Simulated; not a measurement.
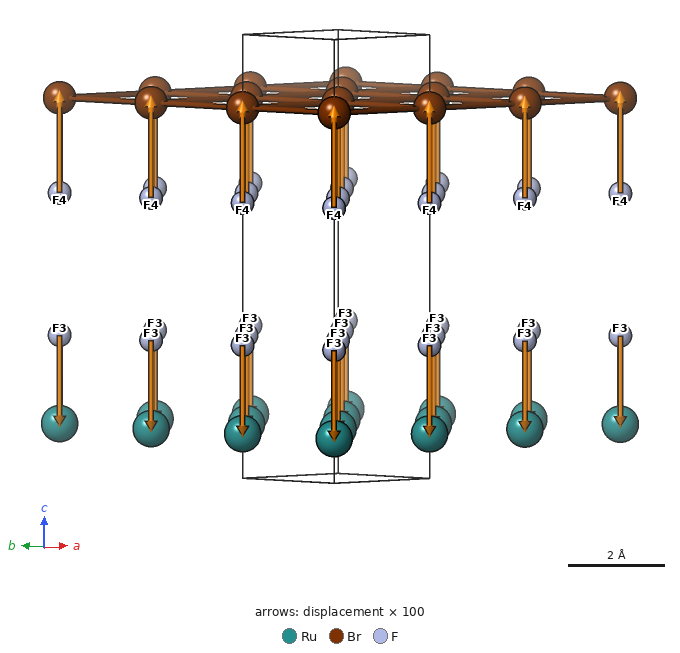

This is a relaxation of crystalline RuBrF2 (a generated structure, set up in P4mm). The starting structure is drawn; orange arrows show the displacements (the part carried along by the change of the cell is left out), 100 times their true length.

Style: ball-and-stick. Shown: the cell of the calculation, repeated 3 × 3 × 1 with one cell outlined, from a free direction.

Computed with an electronic-structure code, DFT PBE, scalar-relativistic, plane waves, PAW. Set-up: plane-wave cutoff 420 eV; k-point mesh 16 × 16 × 6; occupations gaussian; smearing width 0.1 eV; collinear spin; cell and atoms relaxed; force threshold 0.01 eV/Å; at most 80 steps.

Which element moves most?

Fluorine: up to 0.022 Å, against 0.001 Å for bromine.

What happened in the run?

Over 4 accepted moves (6 points after the start) the energy falls by 0.5 meV per atom. Largest force component: 0.053 eV/Å at the start, 0.0074 eV/Å at the end. The pressure goes from 0.01 to 0.02 GPa. The line search rejected the trial step at point 2 of the run, counted from 0. At 1 point the geometry stayed and the basis and grid were re-selected for the new cell (energy shift of less than 0.05 meV per atom at most each time). The largest move relative to the cell is that of an F atom, 0.022 Å along +c. By element the largest moves are F 0.022 Å, Br 0.001 Å, Ru 0.001 Å. The drawn cell changes at constant volume: a = b 2.761 → 2.747 Å (−0.5 %), c 9.278 → 9.373 Å (+1.0 %). Among the contacts that change: Br–Ru 2.463 → 2.489 Å, Br–Br 2.761 → 2.747 Å, Ru–Ru 2.761 → 2.747 Å. The space group stays P4mm (No. 99). The program noted that the starting moments weren't kept.

Timing: the PBE cell relaxation behind this (4 atoms in its input) took 15 min of wall time on one thread of Intel Xeon at 2.7 GHz, with a peak memory of 0.81 GiB. Command: `dft run input.yaml --threads 1 --pin off --max-ram 2560MiB --backend cpu --events-out ev --progress --plain --runs-dir out`. The host was shared with other jobs. The program was a development build.
